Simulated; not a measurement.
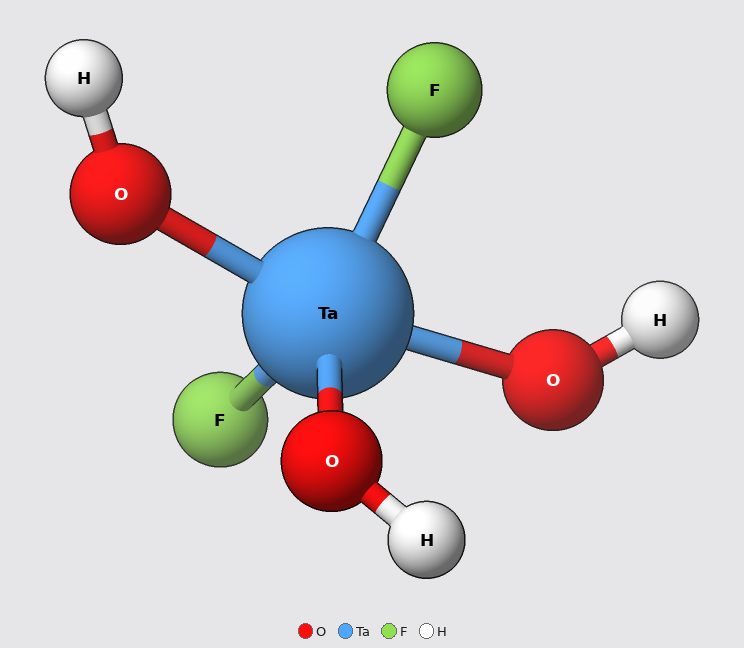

The structure as it stands in the input.

The calculation was set up as follows.

```yaml
crystal:
  periodic: [false, false, false]
  atoms:
    - {symbol: O, position_ang: [0.432340, -1.711180, 0.173091]}
    - {symbol: Ta, position_ang: [0.137061, 0.152883, 0.149068]}
    - {symbol: O, position_ang: [1.825918, 0.602237, -0.589338]}
    - {symbol: O, position_ang: [-1.708203, 0.051866, 0.637638]}
    - {symbol: F, position_ang: [-0.557403, 0.907080, -1.457934]}
    - {symbol: F, position_ang: [0.561314, 0.947923, 1.789029]}
    - {symbol: H, position_ang: [-0.253476, -2.330942, 0.433855]}
    - {symbol: H, position_ang: [2.178507, 1.021499, -1.372212]}
    - {symbol: H, position_ang: [-2.527660, 0.312333, 0.219604]}
basis:
  gaussian: {orbitals: def2-SVP}
magnetization: {spin_polarized: true, initial_magnetization: 0}
hamiltonian: {xc: {name: PBE}, dispersion: d3bjatm}
md: {timestep: 2 fs, n_steps: 30, ensemble: nvt_nose_hoover, temperature: 300, initial_velocities: maxwell_boltzmann, seed: 949}
```

Command:

```sh
dft run in.yaml --threads 4 --pin off --events-out ev --progress --plain --max-ram 11315MiB
```

Output (its end):

```
mean field -13163.89080026 eV, -483.7640641041 hartree, gradient 5.5e-6 eV, S^2 0.000000; 1 other end points of the search recorded, 0 dependent functions left out
the calculation of the forces begins
reference -13163.89086644 eV, -483.7640665358 hartree; 29, 29 occupied and 88, 88 virtual orbitals, 1203 factors
md step    30: t =    60.00 fs  T =   178.7 K  F+E_penalty+E_count = -13164.04619903 eV  E_kin = 0.161732 eV  conserved = -13163.90205665 eV  (35 SCF iters, 3 dispersion substeps)
Total energy: -13164.04626520 eV, -483.7697773351 hartree
Atom 0 at     0.361309    -1.769985    -0.019538 Å, force    -0.776154    -0.447963     0.112527 eV/Å
Atom 1 at     0.144321     0.135160     0.158536 Å, force    -1.472147    -0.105067    -0.350095 eV/Å
Atom 2 at     1.851136     0.618982    -0.509230 Å, force     0.880175     0.774188    -1.023511 eV/Å
Atom 3 at    -1.714893     0.068039     0.733658 Å, force     2.018691    -0.566114    -0.147738 eV/Å
Atom 4 at    -0.530492     0.884239    -1.469535 Å, force     0.032655    -0.047450     0.220373 eV/Å
Atom 5 at     0.518668     1.153475     1.716452 Å, force     0.123388    -0.186270     0.293922 eV/Å
Atom 6 at    -0.406945    -2.411746    -0.076398 Å, force     0.946114     0.862534     0.209194 eV/Å
Atom 7 at     2.250883     1.238254    -1.178657 Å, force    -0.407651    -0.768631     0.813267 eV/Å
Atom 8 at    -2.619941     0.325106     0.685164 Å, force    -1.345071     0.484773    -0.127940 eV/Å
Dipole moment:    -0.296658    -0.166604    -0.202071 e Å
```

Self-consistency was reached.

Timing: the run behind this (9 atoms in its input) took 77 s on 4 threads of Arm Neoverse V2. The host was shared, and the program was a development build.
